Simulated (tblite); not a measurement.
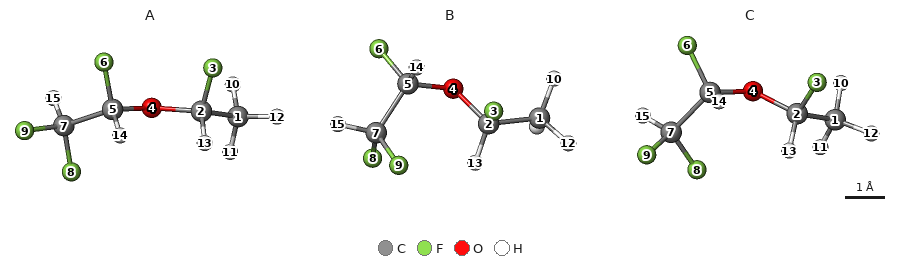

3 geometries from one relaxation of C4H6F4O, in shuffled order. A ball-and-stick model, seen at a tilt.

All numbers below come from GFN2-xTB geometry optimisation, gas phase (tblite). 

**Put them in the order of the run, from the start to the converged end.**

B, C, A. They are steps 0, 83, 126, at +26.4 kJ/mol, +8.53 kJ/mol relative to the last. The atom that moves furthest after the best rigid fit is F9 (2.19 Å). Largest moves by element: F 2.19 Å, H 1.81 Å, C 0.82 Å, O 0.59 Å. Among the contacts that change: O4–C5 1.411 → 1.373 Å, C2–F3 1.337 → 1.373 Å, C2–O4 1.423 → 1.396 Å, C2–H13 1.088 → 1.105 Å. Among the angles between lasting bonds that change: O4–C5–C7 115.9° → 107.6°, O4–C5–F6 106.0° → 111.0°, F3–C2–H13 110.4° → 105.4°. Groups turn about C5–C7 by about 105°, O4–C5 by about 100°, C2–O4 by about 20°. Over 126 geometry steps the energy falls by 26.4 kJ/mol.
